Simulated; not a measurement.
# NaCl(001) slab, 2 layers: from the cell to its phonons, part 2 of 3

Task: relax NaCl(001) slab, 2 layers, then find its harmonic phonons.

DFT PBEsol, scalar-relativistic, plane waves, PAW.

So far. Step 2 (Relaxation): The program solves this slab on a cell height of its own, 29.4 Å, in place of the one typed.

**3. Relaxing to small forces for the phonons**

Phonons need a cell at rest on their own settings, so the relaxation is repeated with tight tolerances on forces and stress, using the mesh and the filling of the phonon run that follows.

input.yaml

```yaml
crystal:
  lattice:
    - [2.7410186142, 2.7410186142, 0.0]
    - [-2.7410186142, 2.7410186142, 0.0]
    - [0.0, 0.0, 29.44001984]
  atoms:
    - { symbol: Cl, position: [0.5, 0.5, 0.2188300005] }
    - { symbol: Cl, position: [0.0, 0.0, 0.3185337678] }
    - { symbol: Na, position: [0.0, 0.0, 0.2239371768] }
    - { symbol: Na, position: [0.5, 0.5, 0.3134265915] }
  periodic: [true, true, false]
kpoints:
  mp_grid: { grid: [8, 8, 1] }
hamiltonian:
  xc: pbesol
scf:
  occupations: { method: fixed }
output:
  forces: true
  stress: true
  eigenvalues: true
relax:
  adjacent_minimum: "off"
  f_tol: 0.001
  max_steps: 60
  cell: { stress_2d_tol: 0.002 }
```

The run is started by

```bash
dft run input.yaml --threads 8 --pin off --max-ram 14336MiB --backend cpu --events-out ev --progress --plain --runs-dir out
```

Numbers of over 12 decimals in the logs are rounded to 6 here.

What it wrote:

```text
[...]
Crystal: 4 atoms, lattice volume = 442.377 Å³
Basis set: ecut = 420 eV, 8715 PW (Γ), exchange–correlation on 54×54×400 points (8 copies of the dense FFT grid, shifted against one another)
Bands: 20, of which v1, the nominal top of the filled ones, is band 16 counted from 1 (15 counted from 0)
Symmetry: 16 space group operations
[...]
k-points: 15 of 64
[...]
--- Relaxed structure (3 steps of the walk, 3 accepted, 1 SCFs on fresh bases) ---
[...]
cell:  # Å, volume = 442.2921 Å³
    - [2.740757, 2.740757, 0.0]
    - [-2.740757, 2.740757, 0.0]
    - [0.0, 0.0, 29.44001984]
  atoms:
    - { symbol: Cl, position: [0.5, 0.5, 0.218809] }
    - { symbol: Cl, position: [0, 0, 0.318555] }
    - { symbol: Na, position: [0, 0, 0.223937] }
    - { symbol: Na, position: [0.5, 0.5, 0.313427] }
[key lines of the parts left out:]
SCF converged after 10 iterations
Free energy (F): -5080.270200 eV
Fermi energy:    -6.848314 eV
P = ½ c Tr σ = -0.0018 N/m
```

Elapsed: 6.6 s, on 8 threads of Arm Neoverse V1, shared host; peak memory 0.91 GiB.

Little changed from the start: no atom moved by 0.005 Å and no cell edge by 0.1 %.

Numbers from this step:

- gap on the k-mesh: 5.207 eV
- direct gap on mesh: 5.207 eV
- area per atom: 3.756 Å²

The largest force component left is 0.14 meV/Å, within the tolerances set.

**4. Modes at Γ**

The zone centre comes first: it holds the modes that light can see, as far as symmetry allows. The response to a homogeneous field gives the Born charges and the dielectric tensor.

input.yaml

```yaml
crystal:
  lattice:
    - [2.7407570883, 2.7407570883, 0.0]
    - [-2.7407570883, 2.7407570883, 0.0]
    - [0.0, 0.0, 29.44001984]
  atoms:
    - { symbol: Cl, position: [0.5, 0.5, 0.2188091505] }
    - { symbol: Cl, position: [0.0, 0.0, 0.3185546178] }
    - { symbol: Na, position: [0.0, 0.0, 0.2239366452] }
    - { symbol: Na, position: [0.5, 0.5, 0.3134271231] }
  periodic: [true, true, false]
kpoints:
  mp_grid: { grid: [8, 8, 1] }
hamiltonian:
  xc: pbesol
scf:
  occupations: { method: fixed }
output:
  eigenvalues: true
phonons:
  method: dfpt
  dielectric: true
```

What it wrote:

```text
Warning: phonons.dielectric: true without phonons.rigid_motions: the static dielectric tensor ε⁰ will be withheld (ε∞, Z* and the rows of modes are given); for a crystal or a slab, whose only rigid motions are the translations, set phonons.rigid_motions: translations
Warning: crystal.symmetry: narrowed to the stabiliser of the run's FFT grids — unitary ops 16 → 8. A phonons.method: dfpt run fills in the rows of the dynamical matrix that it does not solve by its symmetry operations, which is exact only for operations that map its FFT grids onto themselves: filled in by any other, the frequencies could depend on the order in which like atoms are typed, or, by more than the grids' own error, on where the crystal sits among the grids' points. Excluded: 8 operations. The run can therefore solve more perturbations, solve them on more k-points, or both, and cost more. [rest of the remark cut]
[...]
Crystal: 4 atoms, lattice volume = 442.292 Å³
Basis set: ecut = 420 eV, 8715 PW (Γ), exchange–correlation on 54×54×400 points (8 copies of the dense FFT grid, shifted against one another)
Bands: 20, of which v1, the nominal top of the filled ones, is band 16 counted from 1 (15 counted from 0)
Symmetry: 16 space group operations
k-points: 21 of 64 (irreducible under 2 space group operations, time reversal used)
[...]
SCF iter   1: F=—  HF=-5080.275616 eV  |F-HF|=—  |Δ(HF+E_count)|=         —  Δρ=1.56e-3  dr2=1.52e-2  ethr=1.77e-3  ⟨swp⟩=6.7  Hψ=2007  notcnv=0  defer=42
[...]
SCF iter   8: F=-5080.270200 eV  HF=-5080.270200 eV  |F-HF|=5.43e-10  |Δ(HF+E_count)|=   1.39e-8  Δρ=7.71e-8  dr2=2.14e-11  ethr=1.00e-12  ⟨swp⟩=20.4  Hψ=3947  notcnv=0
SCF 1 converged in 8 iterations: F = -5080.270200 eV  dr2 = 2.14e-11
[...]
DFPT response loops at Γ: preconditioner auto → none (the input reference at scf.mixing.eps_inf says where Resta's filter doesn't serve); β = 0.50; Broyden in place of MSR1
SCF converged after 8 iterations
Free energy (F): -5080.270200 eV
[...]
Internal energy: -5080.270200 eV  (E = F + TS)
E sigma→0 (E₀):  -5080.270200 eV
Fermi energy:    -6.848311 eV
[...]
--- Band table (eV; the first three rows and the last of 21) ---
  k-point 0: bands = [... 12 lower, -7.1159, -7.1159, -6.8483, -6.8483, -1.6417 (-1.6417°), -0.7670 (-0.7675°), 0.1271, 0.3645]
  k-point 1: bands = [... 12 lower, -7.0993, -7.0749, -7.0154, -6.8512, -1.3497 (-1.3497°), -0.6172 (-0.6177°), 0.2947, 0.5401]
  k-point 2: bands = [... 12 lower, -7.4220, -7.0544, -7.0083, -6.8628, -0.6544 (-0.6544°), -0.2573 (-0.2576°), 0.7437, 0.9882]
  k-point 20: bands = [... 12 lower, -7.7479, -7.7479, -7.1628, -7.1628, 0.9470, 0.9470, 1.6933, 1.6933]
  ° read free of the cell's end (the report's vacuum.weakly_bound_levels)
--- Phonons (Γ-DFPT): 8 representative perturbations + reference, on 21 of 64 k-points (Σ response iterations 35) ---
  ASR residual: 5.174e-4 → 0.000e0 eV/Å²; symmetrization residual: 7.174e-6 eV/Å²
  The last average, over the group as it would stand without the narrowing to the FFT grids, took up to 3.517e-5 eV/Å² of the zone centre's force constants
  ASR residual per site (eV/Å²): 1.87e-4 1.88e-4 2.88e-4 5.17e-4
  Γ frequencies (cm⁻¹): 0.00 0.00 0.00 64.98 64.98 132.64 143.79 191.83 191.83 195.71 195.71 209.98
  ε∞ (high-frequency dielectric tensor):
        1.313378    -0.000000     0.000000
        0.000000     1.313378     0.000000
        0.000000     0.000000     1.127519
  α∞ (the layer's polarisability for a field applied outside it; Å, Gaussian; ε∞ is over the cell's 29.440 Å):
        0.734171    -0.000000     0.000000
        0.000000     0.734171     0.000000
        0.000000     0.000000     0.298746
  ε⁰ (static dielectric tensor): not given — the deck does not say what the cell's rigid motions are, and on a molecule in a box or a wire the rigid rotations would enter the sum over the modes at Γ. For a crystal or a slab, whose only rigid motions are the translations, set phonons.rigid_motions: translations.
  Born effective charges Z* (e; rows j = field, columns β = displacement):
    site 0:
        -1.12324    0.00000   -0.00000
         0.00000   -1.12324    0.00000
         0.00000    0.00000   -0.40105
    site 1:
        -1.12324    0.00000   -0.00000
         0.00000   -1.12324    0.00000
        -0.00000   -0.00000   -0.40105
    site 2:
         1.12324   -0.00000    0.00000
        -0.00000    1.12324   -0.00000
        -0.00000    0.00000    0.40105
    site 3:
         1.12324   -0.00000    0.00000
        -0.00000    1.12324   -0.00000
         0.00000    0.00000    0.40105
  Z* charge neutrality: 1.050e-5 e pre-enforcement
  k-mesh period / interband length: 31.0 Å / 1.26 Å = 24.65 at k = (0.0000, 0.0000, 0.0000), direct gap 5.207 eV — 14 or more, which is no proof of convergence; an axis of the mesh has one division: compare the results on two meshes, or along an axis of vacuum in a longer cell
  optical modes at Γ without the LO–TO term, one row a degenerate level:
      ω (cm⁻¹)  modes    IR ((D/Å)²/amu)
         64.98      2             0.0000
        132.64      1             0.0000
        143.79      1             0.0000
        191.83      2             8.3489
        195.71      2             0.0000
        209.98      1             0.5322
```

The job ended after 34 s (8 threads; peak memory 1.4 GiB; 4 min of CPU time).

In the SCF lines HF is the Harris–Foulkes energy and dr2 the Hartree energy of the density residual, in eV; the loop may stop once dr2 is under the threshold and the program's other checks hold. Hψ counts applications of the Hamiltonian.

This step gave:

| Quantity | Value |
| --- | --- |
| sum-rule residual before enforcement | 5.17e-4 eV/Å² |
| miss of the charge sum rule | 1.05e-5 e |
| point group | 4/mmm |
| highest optical mode at the zone centre (no LO-TO term) | 210.0 cm⁻¹ |
| lowest optical zone-centre mode | 64.98 cm⁻¹ |
| largest Born charge (third of the trace) | -0.8825 e |

Without the LO-TO term. Patterns of degenerate modes are one choice out of their space. Modes at Γ, with each element's share of the kinetic energy:

| mode | frequency (cm⁻¹) | symmetry | Cl % | Na % |
| --- | --- | --- | --- | --- |
| 1 | 0.0 | acoustic | 61 | 39 |
| 2 | 0.0 | acoustic | 61 | 39 |
| 3 | 0.0 | acoustic | 61 | 39 |
| 4 | 65.0 | Eg | 60 | 40 |
| 5 | 65.0 | Eg | 60 | 40 |
| 6 | 132.6 | A1g | 98 | 2 |
| 7 | 143.8 | A1g | 2 | 98 |
| 8 | 191.8 | Eu | 39 | 61 |
| 9 | 191.8 | Eu | 39 | 61 |
| 10 | 195.7 | Eg | 40 | 60 |
| 11 | 195.7 | Eg | 40 | 60 |
| 12 | 210.0 | A2u | 39 | 61 |

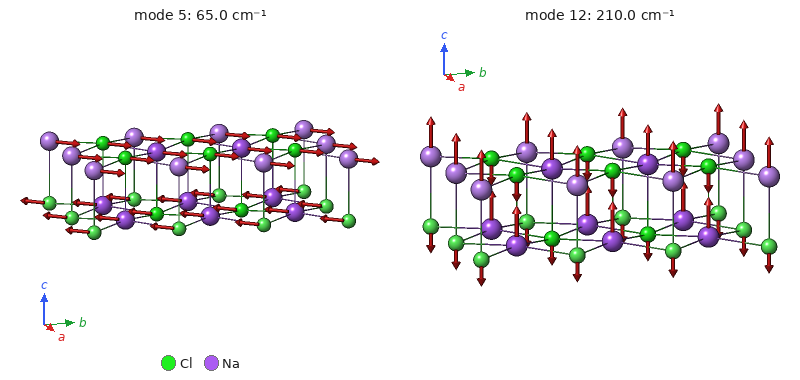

Displacement patterns of modes 5 and 12 at Γ; arrows are exaggerated. 1×2×1 cells are drawn. Some periodic images of atoms are drawn too.

High-frequency dielectric tensor, averaged over the cell of height 29.4 Å or as lengthened by the program, vacuum included. Tensor:

|  | x | y | z |
| --- | --- | --- | --- |
| x | 1.313 | 0 | 0 |
| y | 0 | 1.313 | 0 |
| z | 0 | 0 | 1.127 |

Born charge (rows field, columns displacement) (e), principal values of the symmetric part by kind of site:

| atom | atoms with these values | low | middle | high | mean |
| --- | --- | --- | --- | --- | --- |
| Cl1 | 2 | -1.12 | -1.12 | -0.40 | -0.88 |
| Na3 | 2 | 0.40 | 1.12 | 1.12 | 0.88 |

In full for Na3:

```
1.12 0.00 0.00
0.00 1.12 0.00
0.00 0.00 0.40
```

Transverse modes. Infrared lines, with heights relative to the strongest:

| position (cm⁻¹) | label | relative intensity |
| --- | --- | --- |
| 65 | Eg | 0.0 |
| 133 | A1g | 0.0 |
| 144 | A1g | 0.0 |
| 192 | Eu | 100 |
| 196 | Eg | 0.0 |
| 210 | A2u | 6.4 |

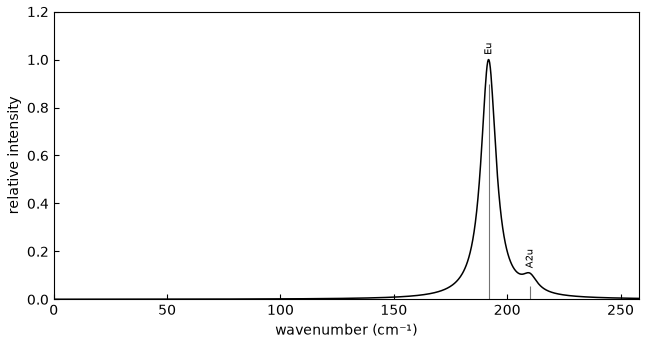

The infrared spectrum, broadened with Lorentzians of width 8 cm⁻¹; bars mark the lines.

Before it was imposed, the acoustic sum rule was missed by 5.2e-4 eV/Å² and the charge sum rule by 1.1e-5 e. Small misses are needed for a sound result but don't prove that mesh and cutoff are converged. The lowest optical mode is real, 65.0 cm⁻¹.

**5. Phonons on a q mesh**

Stability and thermal properties need the whole zone. Linear response on a 4×4×1 q mesh gives force constants as far as a supercell of that size would, and the tensors from the zone-centre run are typed in so that the long-range dipole term is interpolated apart.

input.yaml, the sections that differ from step 4:

```yaml
phonons:
  method: dfpt
  qmesh: [4, 4, 1]
  temperatures: { t_max: 1000, t_step: 50 }
  qpath:
    path: [[0.0, 0.0, 0.0], [0.0, 0.5, 0.0], [0.5, 0.5, 0.0], [0.0, 0.0, 0.0]]
    npoints: 10
  isolated: true
  non_analytic_term:
    high_frequency_dielectric_tensor: [[1.3134, 0.0, 0.0], [0.0, 1.3134, 0.0], [0.0, 0.0, 1.1275]]
    born_effective_charges:
      - { species: Cl, tensor: [[-1.1232, 0.0, 0.0], [0.0, -1.1232, 0.0], [0.0, 0.0, -0.4011]] }
      - { species: Cl, tensor: [[-1.1232, 0.0, 0.0], [0.0, -1.1232, 0.0], [0.0, 0.0, -0.4011]] }
      - { species: Na, tensor: [[1.1232, 0.0, 0.0], [0.0, 1.1232, 0.0], [0.0, 0.0, 0.4011]] }
      - { species: Na, tensor: [[1.1232, 0.0, 0.0], [0.0, 1.1232, 0.0], [0.0, 0.0, 0.4011]] }
    source: "zone-centre run at this cell"
# crystal, kpoints, hamiltonian, scf, output: as in step 4
```

What it wrote:

```text
Warning: phonons: the dynamical matrix that this run interpolates holds no multipole term above the dipole-dipole one, and a site of this crystal is no centre of inversion, so its interpolated transverse optical and acoustic branches and sound speeds can stay off near Gamma, and the density of states and the thermodynamics with them. What a run solves at a wave vector of phonons.qpoints, Gamma apart, where the deck admits one, is free of this, and under fd what a larger phonons.supercell samples
[...]
Crystal: 4 atoms, lattice volume = 442.292 Å³
Basis set: ecut = 420 eV, 8715 PW (Γ), exchange–correlation on 54×54×400 points (8 copies of the dense FFT grid, shifted against one another)
Bands: 20, of which v1, the nominal top of the filled ones, is band 16 counted from 1 (15 counted from 0)
Symmetry: 16 space group operations
k-points: 15 of 64 (irreducible under 8 space group operations)
[...]
SCF iter   1: F=—  HF=-5080.276073 eV  |F-HF|=—  |Δ(HF+E_count)|=         —  Δρ=1.57e-3  dr2=1.54e-2  ethr=1.77e-3  ⟨swp⟩=6.5  Hψ=1462  notcnv=0  defer=30
[...]
SCF iter   9: F=-5080.270200 eV  HF=-5080.270200 eV  |F-HF|=5.18e-11  |Δ(HF+E_count)|=  5.62e-10  Δρ=5.93e-9  dr2=1.31e-13  ethr=1.00e-12  ⟨swp⟩=17.8  Hψ=2386  notcnv=0
SCF 1 converged in 9 iterations: F = -5080.270200 eV  dr2 = 1.31e-13
[...]
NSCF: frozen V_eff on 15 k-points
[...]
DFPT response loops at q = (0, 0, 0) (fractional): preconditioner auto → none (the input reference at scf.mixing.eps_inf says where Resta's filter doesn't serve); β = 0.50; Broyden in place of MSR1
[...]
SCF converged after 9 iterations
Free energy (F): -5080.270200 eV
[...]
Internal energy: -5080.270200 eV  (E = F + TS)
E sigma→0 (E₀):  -5080.270200 eV
Fermi energy:    -6.848314 eV
[...]
--- Band table (eV; the first three rows and the last of 15) ---
  k-point 0: bands = [... 12 lower, -7.1159, -7.1159, -6.8483, -6.8483, -1.6417 (-1.6417°), -0.7670 (-0.7675°), 0.1269, 0.3643]
  k-point 1: bands = [... 12 lower, -7.0993, -7.0749, -7.0154, -6.8512, -1.3497 (-1.3497°), -0.6173 (-0.6177°), 0.2945, 0.5399]
  k-point 2: bands = [... 12 lower, -7.4220, -7.0544, -7.0083, -6.8628, -0.6544 (-0.6544°), -0.2573 (-0.2576°), 0.7435, 0.9880]
  k-point 14: bands = [... 12 lower, -7.7479, -7.7479, -7.1628, -7.1628, 0.9470, 0.9470, 1.6933, 1.6933]
  ° read free of the cell's end (the report's vacuum.weakly_bound_levels)
--- Phonons (Γ-DFPT): 8 representative perturbations + reference (Σ response iterations 38) ---
  ASR residual: 6.704e-4 → 0.000e0 eV/Å²; symmetrization residual: 9.276e-6 eV/Å²
[...]
ASR residual per site (eV/Å²): 2.54e-4 1.49e-4 4.47e-4 6.70e-4
[...]
--- Phonons (arbitrary-q DFPT): 6 irreducible q on the 4×4×1 mesh ---
  q = [0.0000, 0.0000, 0.0000] (star 1, of the zone-centre solve; hermiticity 8.13e-6, symmetrization 8.90e-13, taken by the last average 1.69e-5): -0.00 -0.00 0.00 64.98 64.98 132.64 143.79 191.83 191.83 195.71 195.71 209.98
  q = [0.0000, 0.2500, 0.0000] (star 4, 8 solved perturbations in 416 linear systems a pass and spin channel, the states on 64 of 64 k-point pairs; hermiticity 2.21e-6, symmetrization 9.25e-9, taken by the last average 1.33e-5): 33.44 70.59 91.57 99.79 116.52 126.09 141.68 153.23 178.96 180.85 221.47 247.81
[...]
q = [0.2500, 0.2500, 0.0000] (star 4, 12 solved perturbations on 36 of 64 k-point pairs; hermiticity 2.00e-6, symmetrization 5.46e-9, taken by the last average 1.09e-5): 43.83 71.75 100.17 105.93 134.97 135.10 151.00 152.49 192.83 197.72 202.26 210.78
[...]
sum rule: each row above includes the acoustic sum rule's correction from the zone centre's row sums; it moved no ω² by more than (2.82 cm⁻¹)²
  mesh force constants: q→R imaginary residual 1.21e-18; ASR residual 6.704e-4 → 0.000e0 eV/Å²; symmetrization residual 8.882e-16 eV/Å²
  interpolated dispersion: 31 rows × 12 modes
  density of states and harmonic sums: on the 16×16×1 q-mesh, interpolated from the force constants of a 4×4×1 supercell (with the dipole–dipole term of supplied tensors)
  largest difference from the sums on the solved wave vectors: F 5.66e-2 eV, S 7.17e-5 and C_V 1.51e-5 eV/K
  zero-point energy: 0.104808 eV/cell   skipped modes (ω ≤ 0): 3   left out of the sums: 9.77e-4 of the cell's modes: C_V's classical limit lies that fraction below 3 k_B per atom; for a crystal, a wire or a layer, F and S can be off by more, and a phonons.interpolated_qmesh denser along its periods is the remedy for the sampling
```

Run time: 4.8 min. Hardware: 8 threads; peak memory 2 GiB; 36 min of CPU time.

Numbers from this step:

```yaml
sum_rule_residual_before_enforcement: 6.70e-4 eV/Å²
lowest_frequency_on_the_path: 0 cm⁻¹
highest_frequency_on_the_path_or_at_a_solved_wavevector: 248.9 cm⁻¹
mean_frequency: 141.1 cm⁻¹
lowest_mode_on_the_q_mesh_acoustic_modes_at_gamma_apart: 33.44 cm⁻¹
zero_point_energy_per_atom: 26.2 meV
heat_capacity_at_300_k: 23.87 J/(mol atoms K)
vibrational_entropy_at_300_k: 37.71 J/(mol atoms K)
```

(Continued in part 3 of 3.)

[Logs are printed without paths, hosts, clocks, repeated set-up lines and the standing remarks that a program may print on its own settings, such as how far it seeks lower states.]

[Hosts, paths, dates, database ids (printed as entryN), source tags and the programs' standing remarks are cut or masked in the printed files.]
